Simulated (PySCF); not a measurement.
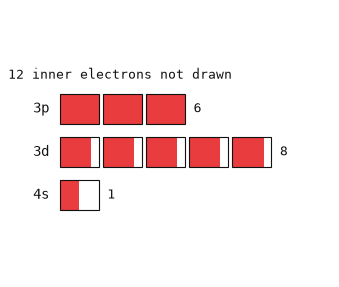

*The outer shells of the nominal configuration: a box for each of the 2l + 1 orbitals, shaded by the share of the shell that is filled, with the electron count at the right.*

# Atomic calculation for Co

- system: Co, configuration 1s2 2s2 2p6 3s2 3p6 3d8 4s1, multiplicity 4.
- method: unrestricted PBE, def2-QZVPPD, non-relativistic, point nucleus (PySCF)

Input file:
```python
from pyscf import gto, scf, dft, mp, cc
import basis_set_exchange as bse
mol = gto.M(atom="Co 0 0 0", charge=0, spin=3, symmetry="D2h",
            basis=gto.basis.parse(bse.get_basis("def2-QZVPPD", elements=["Co"], fmt="nwchem")))
mf = dft.UKS(mol, xc="PBE")
mf.irrep_nelec = {'Ag': (6, 3), 'B1g': (1, 1), 'B2g': (1, 1), 'B3g': (1, 1), 'B1u': (2, 2), 'B2u': (2, 2), 'B3u': (2, 2)}
mf.kernel()
```

The script is an equivalent of what the driver set up; the driver started from orbitals of its own, so the log can be shorter than this script's would be, and it computed the properties (radii, ⟨L²⟩, response) afterwards. It held the occupations shell by shell, which the script's counts by irreducible representation don't always enforce.

Hardware: 1 CPU thread, shared host.

Output (extracts):
```
damping factor = 0
level_shift factor = 0
DIIS = <class 'pyscf.scf.diis.CDIIS'>
diis_start_cycle = 1
diis_space = 10
diis_damp = 0
SCF conv_tol = 1e-09
SCF conv_tol_grad = None
number electrons alpha = 15  beta = 12
XC functionals = PBE
    J. P. Perdew, K. Burke, and M. Ernzerhof.,  Phys. Rev. Lett. 77, 3865 (1996)
    J. P. Perdew, K. Burke, and M. Ernzerhof.,  Phys. Rev. Lett. 78, 1396 (1997)
    J. P. Perdew, K. Burke, and M. Ernzerhof.,  Phys. Rev. Lett. 77, 3865 (1996)
    J. P. Perdew, K. Burke, and M. Ernzerhof.,  Phys. Rev. Lett. 78, 1396 (1997)
cycle= 1 E= -1382.45975360195  delta_E= 0.0257  |g|= 0.494  |ddm|= 0.339
cycle= 2 E= -1382.17130400496  delta_E= 0.288  |g|= 1.32  |ddm|= 0.614
cycle= 3 E= -1382.51173582053  delta_E= -0.34  |g|= 0.121  |ddm|= 0.396
cycle= 4 E= -1382.51571607553  delta_E= -0.00398  |g|= 0.0214  |ddm|= 0.0693
cycle= 5 E= -1382.51582303955  delta_E= -0.000107  |g|= 0.00109  |ddm|= 0.00785
cycle= 6 E= -1382.51582332745  delta_E= -2.88e-07  |g|= 3.38e-05  |ddm|= 0.000487
cycle= 7 E= -1382.51582332778  delta_E= -3.36e-10  |g|= 5.43e-06  |ddm|= 1.54e-05
converged SCF energy = -1382.51582332778  <S^2> = 3.7504426  2S+1 = 4.0002213
```

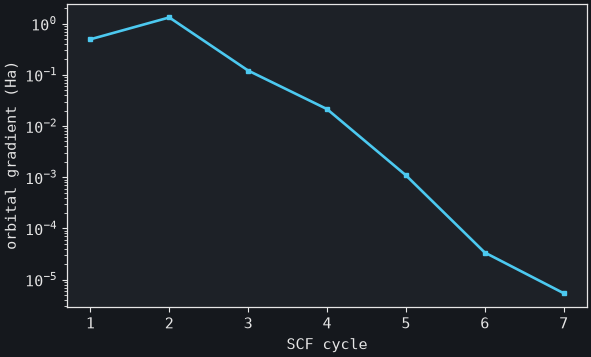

*Convergence: orbital gradient against the SCF cycle.*

The residual comes down, with one marked jump up, by a factor of about 3, at step 2. It goes from 0.49 to 5.4×10⁻⁶ in 7 steps.

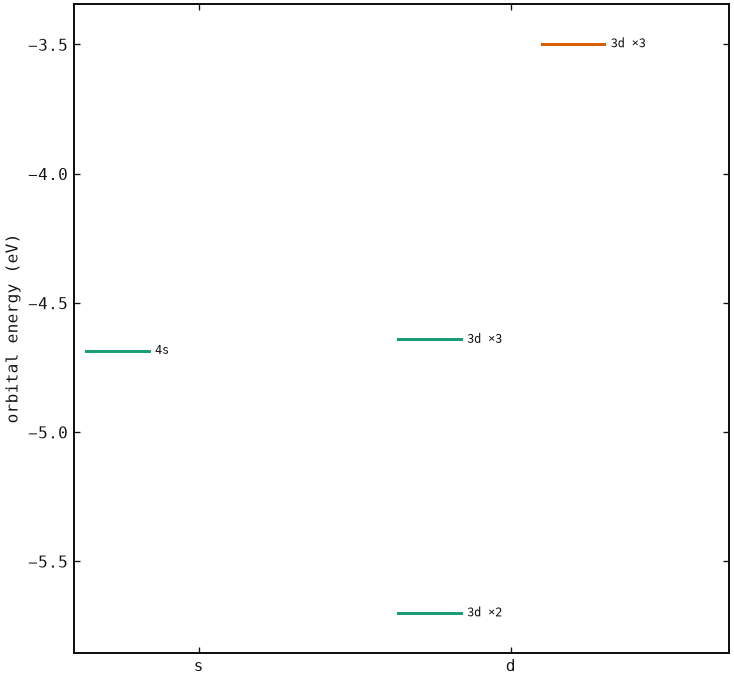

*Orbital energies of the mean field, from the top down to −5.70 eV, by angular momentum, α spin at the left of each column and β at the right; ×n counts the orbitals under one label.*

The highest filled orbital is 3d β at −3.50 eV, the lowest empty one s β at −3.44 eV.

Summary:

| quantity | value |
| --- | --- |
| outcome | converged |
| total energy | −1382.5158 hartree |
| kinetic energy | 1379.9685 hartree |
| ⟨S²⟩ | 3.750 |
| ⟨L²⟩ | 12.03 |
| SCF iterations | 7 |
| CPU time | 2.6 s (integrals apart) |

Notes:

This is not the ground configuration of the species.
